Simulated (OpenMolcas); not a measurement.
# Run report: CH4Zn, excited-state calculation (part 1 of 3)

- system: CH4Zn
- method: CASSCF/ANO-RCC-VTZP, DKH2 (OpenMolcas 26.06)

The geometry comes from this level: GFN2-xTB.

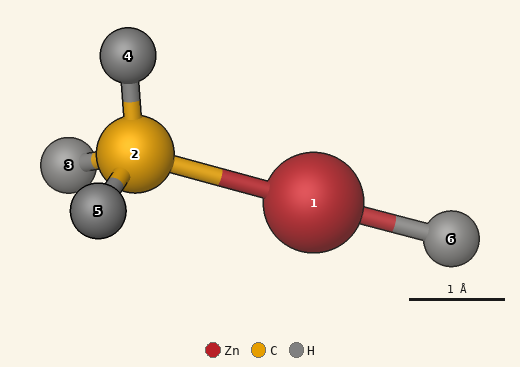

Figure 1. The input geometry (ball-and-stick view, seen at a tilt; atoms are numbered from 1 in the order of the input). Sticks mark near contacts.

### Input file
```
>>> EXPORT MOLCAS_PRINT=2
&gateway
coord
6
angstrom
Zn      -0.013990       0.012770      -1.289600
C        0.002130       0.000530       0.717490
H       -0.435830       0.896670       1.149410
H        1.008440      -0.071050       1.121990
H       -0.552070      -0.838390       1.131540
H       -0.008670      -0.000540      -2.830840
basis=ANO-RCC-MB
group=NoSym
&seward
&rasscf
fileorb=$CurrDir/step1.ScfOrb
alter=2
1 18 20
1 21 26
spin=1
nactel=2 0 0
inactive=19
ras2=2
ciroot=2 2 1
orblisting=Nothing
>>> COPY $Project.RunFile RUNFIL1
>>> COPY $Project.RasOrb INPORB
&gateway
coord
6
angstrom
Zn      -0.013990       0.012770      -1.289600
C        0.002130       0.000530       0.717490
H       -0.435830       0.896670       1.149410
H        1.008440      -0.071050       1.121990
H       -0.552070      -0.838390       1.131540
H       -0.008670      -0.000540      -2.830840
basis=ANO-RCC-VTZP
group=NoSym
ricd
&seward
>>> COPY $Project.RunFile RUNFIL2
&expbas
&rasscf
fileorb=$Project.ExpOrb
spin=1
nactel=2 0 0
inactive=19
ras2=2
ciroot=2 2 1
orblisting=Nothing
```

Command:
```bash
export MOLCAS_MEM=1860
pymolcas step2.input > step2.log
```

### The program's output
```
--- Start Module: gateway ---

                                              &GATEWAY

                       available to each process: 1.9 GB of memory, 1 thread

++    Symmetry information:
      ---------------------

                    Character Table for C1

                             E
                    a        1  x, y, xy, Rz, z, xz, Ry, yz, Rx, I
--

++    Basis set information:
      ----------------------

      Basis set label: ZN.ANO-RCC...4S3P1D.

      Electronic valence basis set:
      ------------------
      Associated Effective Charge  30.000000 au
      Associated Actual Charge     30.000000 au
      Nuclear Model: Point charge

      Shell  nPrim  nBasis  Cartesian Spherical Contaminant
         s      21       4        X
         p      15       3        X
         d      10       1                 X

      Basis set label: C.ANO-RCC...2S1P.

      Electronic valence basis set:
      ------------------
      Associated Effective Charge   6.000000 au
      Associated Actual Charge      6.000000 au
      Nuclear Model: Point charge

      Shell  nPrim  nBasis  Cartesian Spherical Contaminant
         s      14       2        X
         p       9       1        X

      Basis set label: H.ANO-RCC...1S.

      Electronic valence basis set:
      ------------------
      Associated Effective Charge   1.000000 au
      Associated Actual Charge      1.000000 au
      Nuclear Model: Point charge

      Shell  nPrim  nBasis  Cartesian Spherical Contaminant
         s       8       1        X
--

++    Molecular structure info:
      -------------------------

                    ************************************************
                    **** Cartesian Coordinates / bohr, angstrom ****
                    ************************************************

     Center  Label                x              y              z                     x              y              z
        1      ZN1             -0.026437       0.024132      -2.436991             -0.013990       0.012770      -1.289600
        2      C2               0.004025       0.001002       1.355860              0.002130       0.000530       0.717490
        3      H3              -0.823599       1.694461       2.172070             -0.435830       0.896670       1.149410
        4      H4               1.905675      -0.134265       2.120254              1.008440      -0.071050       1.121990
        5      H5              -1.043261      -1.584327       2.138301             -0.552070      -0.838390       1.131540
        6      H6              -0.016384      -0.001020      -5.349512             -0.008670      -0.000540      -2.830840

                    ***************************************
                    *    InterNuclear Distances / bohr    *
                    ***************************************

               1 ZN1           2 C2            3 H3            4 H4            5 H5            6 H6
    1 ZN1      0.000000
    2 C2       3.793043        0.000000
    3 H3       4.966781        2.054012        0.000000
    4 H4       4.952437        2.053989        3.285706        0.000000
    5 H5       4.955236        2.054821        3.286312        3.286219        0.000000
    6 H6       2.912647        6.705403        7.752448        7.714238        7.721961        0.000000

                    *******************************************
                    *    InterNuclear Distances / angstrom    *
                    *******************************************

               1 ZN1           2 C2            3 H3            4 H4            5 H5            6 H6
    1 ZN1      0.000000
    2 C2       2.007192        0.000000
    3 H3       2.628307        1.086936        0.000000
    4 H4       2.620717        1.086924        1.738721        0.000000
    5 H5       2.622198        1.087365        1.739041        1.738992        0.000000
    6 H6       1.541307        3.548347        4.102419        4.082199        4.086286        0.000000

                    **************************************
                    *    Valence Bond Angles / degree    *
                    **************************************
                          Atom centers                 Phi
                      3 H3       2 C2       4 H4       106.23
                      3 H3       2 C2       5 H5       106.23
                      4 H4       2 C2       5 H5       106.22
--

            Nuclear Potential Energy             86.86524800 au

--- Stop Module: gateway /rc=_RC_ALL_IS_WELL_ ---

--- Start Module: seward ---

                                              &SEWARD

                       available to each process: 1.9 GB of memory, 1 thread

               SEWARD will generate:
                  Multipole Moment integrals up to order  2
                  Kinetic Energy integrals
                  Nuclear Attraction integrals (point charge)
                  One-Electron Hamiltonian integrals
                  Velocity integrals
                  Relativistic Douglas-Kroll-Hess integrals:
                    - Parametrization         : EXP
                    - DKH order of Hamiltonian: 2
                    - DKH order of Properties : 0
                         - multipole moment operators
                         - electric potential operators
                         - contact operators
                  Orbital angular momentum around ( -0.0203   0.0191  -1.7313 )
                  Velocity quadrupole around ( -0.0203   0.0191  -1.7313 )
                  Atomic mean-field integrals
                  Two-Electron Repulsion integrals

                   Integrals are discarded if absolute value <: 1.00E-14
                   Integral cutoff threshold is set to       <: 1.00E-16

            Nuclear Potential Energy             86.86524800 au

      Basis set specifications :
      Symmetry species         a
      Basis functions           27

--- Stop Module: seward /rc=_RC_ALL_IS_WELL_ ---
--- Module seward spent 1 second ---

--- Start Module: rasscf ---

                                              &RASSCF

                       available to each process: 1.9 GB of memory, 1 thread

      Header of the ONEINT file:
      --------------------------

      OrdInt status: non-squared

      Cartesian coordinates in angstrom:
      -----------------------------------------------------
      No.  Label        X            Y            Z
      -----------------------------------------------------
       1   ZN1       -0.01399000   0.01277000  -1.28960000
       2   C2         0.00213000   0.00053000   0.71749000
       3   H3        -0.43583000   0.89667000   1.14941000
       4   H4         1.00844000  -0.07105000   1.12199000
       5   H5        -0.55207000  -0.83839000   1.13154000
       6   H6        -0.00867000  -0.00054000  -2.83084000
      -----------------------------------------------------
      Nuclear repulsion energy =   86.86524800

++    Wave function specifications:
      -----------------------------

      Number of closed shell electrons          38
      Number of electrons in active shells       2
      Max number of holes in RAS1 space          0
      Max nr of electrons in RAS3 space          0
      Number of inactive orbitals               19
      Number of active orbitals                  2
      Number of secondary orbitals               6
      Spin quantum number                      0.0
      State symmetry                             1
--

++    Orbital specifications:
      -----------------------

      Symmetry species                           1
                                                 a
      Frozen orbitals                            0
      Inactive orbitals                         19
      Active orbitals                            2
      RAS1 orbitals                              0
      RAS2 orbitals                              2
      RAS3 orbitals                              0
      Secondary orbitals                         6
      Deleted orbitals                           0
      Number of basis functions                 27
--

++    CI expansion specifications:
      ----------------------------

      Number of CSFs                             3
      Number of spin combinations                3
      Number of determinants                     4
      Number of root(s) required                 2
      Root chosen for geometry opt.              2
      CI roots used                              1     2
      weights                                0.500 0.500
      highest root included in the CI            2
      max. size of the explicit Hamiltonian      3
--

++    Optimization specifications:
      ----------------------------

      RASSCF algorithm: Conventional
      Maximum number of macro iterations       200
      Maximum number of SX iterations          100
      Threshold for RASSCF energy            1.000E-08
      Threshold for max MO rotation          1.000E-01
      Threshold for max BLB element          1.000E-04
      Level shift parameter                  5.000E-01
      Make Quasi-Newton update
--

      The MO-coefficients are taken from the file:
      step1.ScfOrb
      Title: SCF orbitals

      Total molecular charge    0.00

      Molecular orbitals exchanged:
        In symmetry  1 :  18  20
        In symmetry  1 :  21  26

      ************************************************************************************************************************
      *                                            Wave function control section                                             *
      ************************************************************************************************************************

                                         RASSCF iterations: Energy and convergence statistics
                                         ----------------------------------------------------

          iter iter root      energy       change     param      element    value   shift minimum  type update hh:mm:ss
 Nr of preliminary CI iterations:   1
      Total energies have been shifted. Add                -1000.00 au
        1   1    5    0  -833.94469596    0.00E+00  -3.86E-02   20  27 1 -3.71E-02*  0.46   0.00    SX    NO    0:00:00
        2   1    5    0  -833.95024885   -5.55E-03* -3.58E-02   21  25 1  1.84E-02*  0.45   0.00    SX    NO    0:00:00
        3   1    5    0  -833.95360903   -3.36E-03* -3.17E-02   17  20 1  1.63E-02*  0.45   0.00    SX    NO    0:00:00
        4   1    5    0  -833.95636058   -2.75E-03* -2.71E-02   17  20 1  1.39E-02*  0.45   0.00    SX    NO    0:00:00
        5   1    5    0  -833.95900177   -2.64E-03* -2.43E-01*  18  20 1 -1.19E-02*  0.45   2.50    QN   YES    0:00:00
        6   1    6    0  -833.97381863   -1.48E-02*  7.37E-02   21  22 1 -2.49E-02*  0.43   1.62    SX   YES    0:00:00
        7   1    6    0  -833.98666469   -1.28E-02*  8.18E-02   21  22 1 -3.57E-02*  0.40   2.50    LS   YES    0:00:00
        8   1   19    0  -834.00396996   -1.73E-02*  8.83E-02   21  22 1 -4.58E-02*  0.36   2.50    LS   YES    0:00:00
        9   1   26    0  -834.02537712   -2.14E-02*  1.78E-01*  21  22 1 -5.42E-02*  0.31   2.50    QN   YES    0:00:00
       10   1   20    0  -833.99362798    3.17E-02*  2.48E-01*  21  22 1 -4.66E-02*  0.35  -0.50    QN   YES    0:00:00
       11   1   34    0  -834.05220708   -5.86E-02*  2.41E-01*  21  22 1 -5.98E-02*  0.26   2.50    QN   YES    0:00:00
       12   1   10    0  -834.08642507   -3.42E-02* -1.15E-01*  21  22 1 -6.24E-02*  0.21   2.21    SX   YES    0:00:00
       13   1   10    0  -834.12468902   -3.83E-02*  2.51E-01*  21  22 1 -5.80E-02*  0.15   2.50    QN   YES    0:00:00
       14   1   28    0  -834.18718571   -6.25E-02*  1.75E-01*  18  20 1 -3.11E-02*  0.18   1.76    QN   YES    0:00:00
       15   1   20    0  -834.21066004   -2.35E-02*  7.70E-02   18  20 1 -2.37E-02*  0.18   1.58    LS   YES    0:00:00
       16   1   14    0  -834.21443128   -3.77E-03*  7.71E-02   18  20 1 -1.91E-02*  0.18   1.35    QN   YES    0:00:00
       17   1   22    0  -834.21855540   -4.12E-03*  8.91E-02   21  23 1  1.51E-02*  0.18   2.50    LS   YES    0:00:00
       18   1    8    0  -834.22115603   -2.60E-03*  7.46E-02   21  23 1  1.34E-02*  0.18   1.56    QN   YES    0:00:00
       19   1   10    0  -834.22431869   -3.16E-03*  6.31E-02   21  22 1  8.68E-03*  0.18   2.03    LS   YES    0:00:00
       20   1    9    0  -834.22542246   -1.10E-03* -2.30E-02   18  23 1  9.60E-03*  0.18   1.23    QN   YES    0:00:00
       21   1    8    0  -834.22615759   -7.35E-04*  1.82E-02   18  23 1  7.69E-03*  0.18   1.54    QN   YES    0:00:00
       22   1    7    0  -834.22640113   -2.44E-04* -1.74E-02   18  23 1  2.55E-03*  0.18   1.08    QN   YES    0:00:00
       23   1    8    0  -834.22646186   -6.07E-05* -6.13E-03   20  23 1  2.24E-03*  0.18   0.90    QN   YES    0:00:00
       24   1    7    0  -834.22650102   -3.92E-05* -7.16E-03   18  23 1 -1.36E-03*  0.18   2.20    LS   YES    0:00:00
       25   1    7    0  -834.22651746   -1.64E-05*  8.38E-03   18  23 1 -2.10E-03*  0.18   1.02    QN   YES    0:00:00
       26   1    7    0  -834.22653502   -1.76E-05*  1.02E-02   18  23 1 -1.31E-03*  0.18   2.24    LS   YES    0:00:00
       27   1    7    0  -834.22654276   -7.74E-06*  1.75E-03   20  22 1 -4.75E-04*  0.18   1.02    QN   YES    0:00:00
       28   1    6    0  -834.22654523   -2.47E-06*  1.05E-03   17  22 1  2.05E-04*  0.18   1.60    LS   YES    0:00:00
       29   1    6    0  -834.22654563   -4.03E-07*  7.13E-04   21  23 1 -1.31E-04*  0.18   1.00    QN   YES    0:00:00
       30   1    6    0  -834.22654600   -3.73E-07*  7.52E-04   18  23 1  8.85E-05   0.18   2.06    LS   YES    0:00:00
       31   1    6    0  -834.22654614   -1.33E-07*  3.87E-04   18  23 1  1.33E-04*  0.18   1.00    QN   YES    0:00:00
       32   1    6    0  -834.22654627   -1.36E-07*  4.05E-04   18  23 1  7.31E-05   0.18   2.05    LS   YES    0:00:00
       33   1    6    0  -834.22654632   -4.90E-08*  1.42E-04   18  25 1 -5.39E-05   0.18   1.01    QN   YES    0:00:00
       34   1    5    0  -834.22654634   -2.14E-08*  1.67E-04   21  26 1 -2.10E-05   0.18   1.67    QN   YES    0:00:00
       35   1    5    0  -834.22654636   -1.28E-08*  2.67E-04   21  26 1 -2.11E-05   0.18   1.67    QN   YES    0:00:00
       36   1    5    0  -834.22654637   -1.23E-08*  8.15E-04   19  25 1  2.12E-05   0.18   2.50    QN   YES    0:00:00
       37   1    6    0  -834.22654640   -3.06E-08* -1.81E-03   19  25 1  3.84E-05   0.18   2.30    QN   YES    0:00:00
       38   1    6    0  -834.22654646   -6.09E-08* -4.59E-03   19  25 1  5.30E-05   0.18   2.50    QN   YES    0:00:00
       39   1    6    0  -834.22654661   -1.46E-07* -1.11E-02   21  25 1 -7.88E-05   0.18   2.50    QN   YES    0:00:00
       40   1    6    0  -834.22654695   -3.44E-07* -2.69E-02   17  20 1  1.34E-04*  0.18   2.50    QN   YES    0:00:00
       41   1    6    0  -834.22654778   -8.27E-07*  6.03E-02   17  20 1  2.23E-04*  0.18   2.50    QN   YES    0:00:00
       42   1    6    0  -834.22654962   -1.84E-06*  1.09E-01*  17  20 1  3.53E-04*  0.18   2.36    QN   YES    0:00:00
       43   1    7    0  -834.22655283   -3.21E-06*  1.24E-01*  17  20 1  5.09E-04*  0.18   1.75    QN   YES    0:00:00
       44   1    7    0  -834.22655663   -3.80E-06* -1.11E-01*  17  20 1  5.98E-04*  0.18   1.63    QN   YES    0:00:00
       45   1    7    0  -834.22656163   -5.01E-06* -9.45E-02   17  20 1  5.36E-04*  0.18   2.23    QN   YES    0:00:00
       46   1    6    0  -834.22656788   -6.25E-06* -6.44E-02   17  20 1  2.44E-04*  0.18   1.82    LS   YES    0:00:00
```

Cost: the OpenMolcas run behind this (6 atoms in its input) needed 39 s on one thread of Arm Neoverse V2. The host was shared with other jobs, which can slow a run.
